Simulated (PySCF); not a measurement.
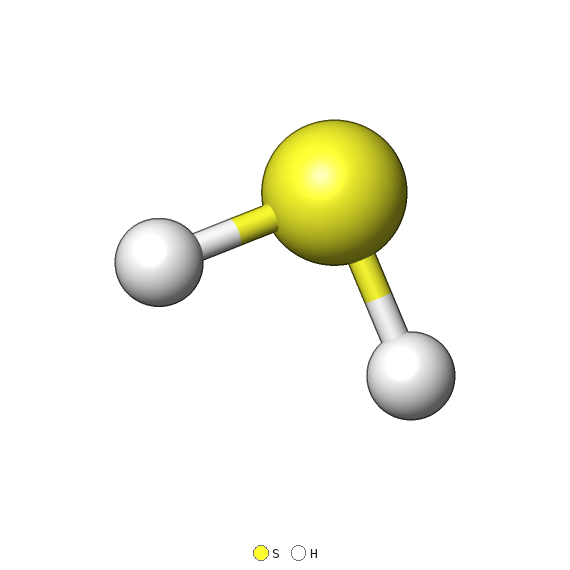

The picture shows a molecular structure as a ball-and-stick model. Every bond is drawn as one stick, whatever its order.

The computed structure is the end point of a PBE0-D4/def2-TZVP optimisation. No frequency run is at hand to confirm it as a minimum.

**Count the atoms of each element.**

H2S, 3 atoms: 2 hydrogen and 1 sulfur.

**Count the bonded pairs by element.**

2 S–H. Sticks follow a distance rule.

**What is the point group of this geometry?**

C2v.

Time and hardware: the PBE0-D4/def2-TZVP relaxation behind this (3 atoms in its input) took 2 s (wall time) on 4 threads of Intel Xeon 6975P-C. The host was shared with other jobs.
